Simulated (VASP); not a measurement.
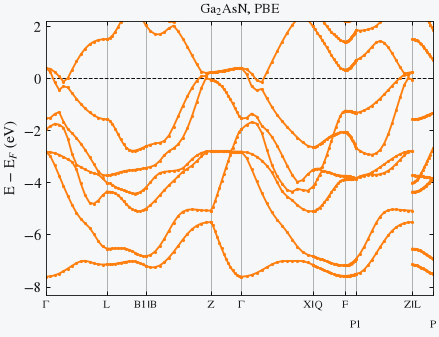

Band structure. Energies are counted from the Fermi level.

### Which Bravais lattice do the labels of the path belong to?

A rhombohedral lattice: the path Γ–L–B1|B–Z–Γ–X|Q–F–P1–Z|L–P runs through the special points of its Brillouin zone.

System: Ga₂AsN, space group R3m, 4 atoms in the primitive cell.

```
Ga N As
1.0
     0.00000   -2.56987   -2.56987
    -2.56987    0.00000   -2.56987
     2.66242    2.66242   -5.23229
Ga N As
2 1 1
Direct
  0.51354 0.51354 0.45938
  0.98334 0.98334 0.04998
  0.87586 0.87586 0.37243
  0.37726 0.37726 0.86821
```

VASP 6.6.1; PBE, VASP PAW PBE potentials, release 64 (Ga_d, N, As), no spin polarisation, no spin-orbit coupling, 8×8×8 k mesh, 520 eV cutoff, Gaussian smearing of 0.02 eV.

### Metal, semiconductor or insulator?

A metal: bands cross the Fermi level along this path.

### Which levels at L lie nearest to the Fermi level?

At L the nearest levels lie 1.58 eV below and 1.51 eV above the Fermi level.

Spin-orbit coupling is left out, which matters for As. A semilocal functional can make such a compound a metal by letting its bands overlap. The cell was built from a prototype, and whether it is the stable form of this composition wasn't checked. Bands are joined in order of energy, so crossings between the computed points show as kinks or gaps. In reduced coordinates of the cell that was run, L is (0, −0.5, 0), B1 is (0.373, −0.314, 0.186), B is (0.314, −0.314, 0.5), Z is (0, 0, 0.5), X is (0.343, −0.343, 0), Q is (0.343, −0.314, 0.343), F is (0.5, 0, 0.5), P1 is (0.47, 0, 0.657) and P is (0, −0.47, 0.343).

The PBE band structure behind this (4 atoms in its input) took 2.3 min (wall time) on one MPI rank of AMD EPYC 9R45 (Zen 5). Command: `mpirun -np 1 vasp_std > vasp.out`. The host was shared with other jobs, which can slow a run.
